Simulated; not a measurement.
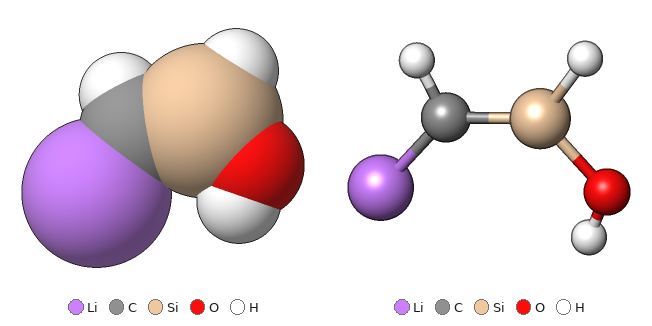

Two views of one molecule.

The geometry was computed by an optimisation with PBE0-D4/def2-TZVP. No frequency run is at hand to confirm it as a minimum.

> Give the formula.

CH₃LiOSi, 7 atoms: 1 carbon, 3 hydrogen, 1 lithium, 1 oxygen and 1 silicon.

> How many atoms are distinct by symmetry?

7: 1 Li, 1 C, 1 Si, 1 O, 1 H, 1 H, 1 H.

> What is the point group of this geometry?

Cs.

More results for the same structure follow; atom numbers are the same in all pictures, views and colours differ.

## Geometry

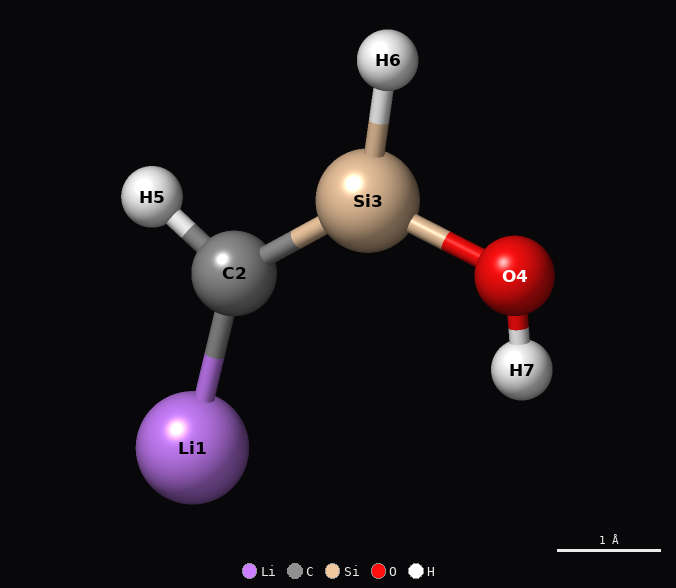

Atoms carry their numbers in the input. No frequency run is at hand to confirm it as a minimum.

Estimate the angles Li1–C2–Si3, Li1–C2–H5, Si3–C2–H5, C2–Si3–O4, C2–Si3–H6, O4–Si3–H6, Si3–O4–H7.

```json
{"angle": "Li1–C2–Si3", "degrees": "136.7"}
{"angle": "Li1–C2–H5", "degrees": "114.6"}
{"angle": "Si3–C2–H5", "degrees": "108.7"}
{"angle": "C2–Si3–O4", "degrees": "126.3"}
{"angle": "C2–Si3–H6", "degrees": "131.6"}
{"angle": "O4–Si3–H6", "degrees": "102.1"}
{"angle": "Si3–O4–H7", "degrees": "114.7"}
```

## Dipole moment

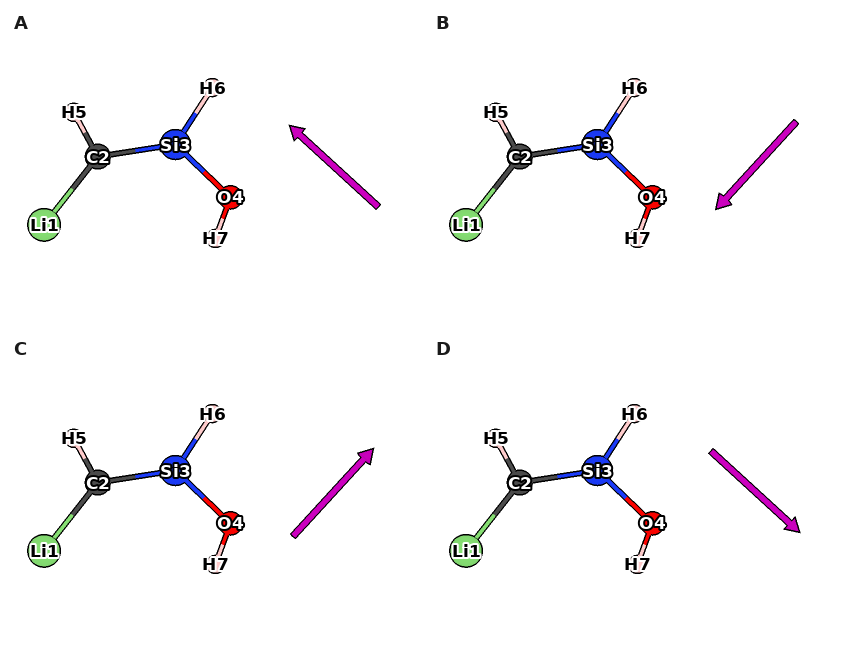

The same molecule four times, each with an arrow. No frequency run is at hand to confirm it as a minimum. Method: RKS PBE0-D4/def2-TZVP.

> Which arrow points along the dipole moment, from the negative to the positive end?

B. The dipole moment is 6.60 D; it points from the side of H6 to the side of Li1 (the outermost atoms at the two ends).

## Electronic properties

No frequency run is at hand to confirm it as a minimum. Method: RKS PBE0-D4/def2-TZVPP.

Predict the main results.

- HOMO energy (Kohn–Sham orbital): −4.89 eV
- LUMO energy (Kohn–Sham orbital): −1.13 eV
- HOMO–LUMO gap: 3.77 eV
- dispersion correction: −10.9 kJ/mol

## Charges

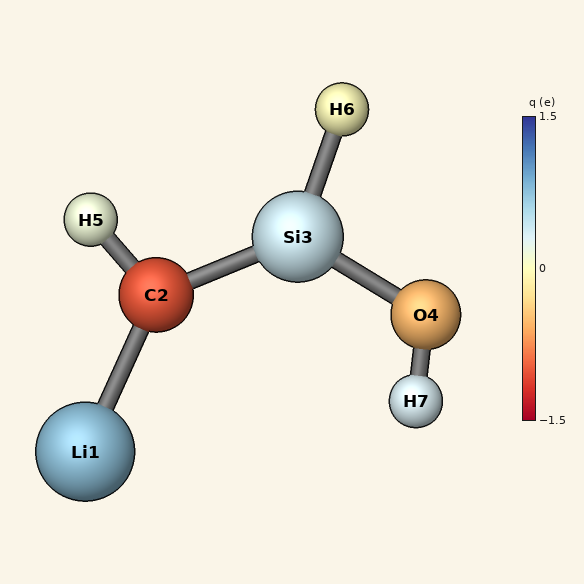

Atoms are coloured by their Mulliken charges. No frequency run is at hand to confirm it as a minimum. Properties computed with RKS PBE0-D4/def2-TZVP.

Give the Mulliken charges atom by atom.

```tsv
atom	value (e)
Li1	0.73
C2	−1.01
Si3	0.39
O4	−0.52
H5	0.13
H6	−0.03
H7	0.31
```

Mulliken values depend strongly on the basis set and can even reverse the polarity of a bond.

Wall-clock times with 7 atoms in the input: PBE0-D4/def2-TZVPP, 2.1 s; PBE0-D4/def2-TZVP, 19 s. They ran on 2 threads of Arm Neoverse V2. Launch command: `dft run in.yaml --threads 2 --pin off --events-out ev --progress --plain --max-ram 4352MiB`. Each time covers all that its run computed. The hosts were shared with other jobs. The program was a development build.
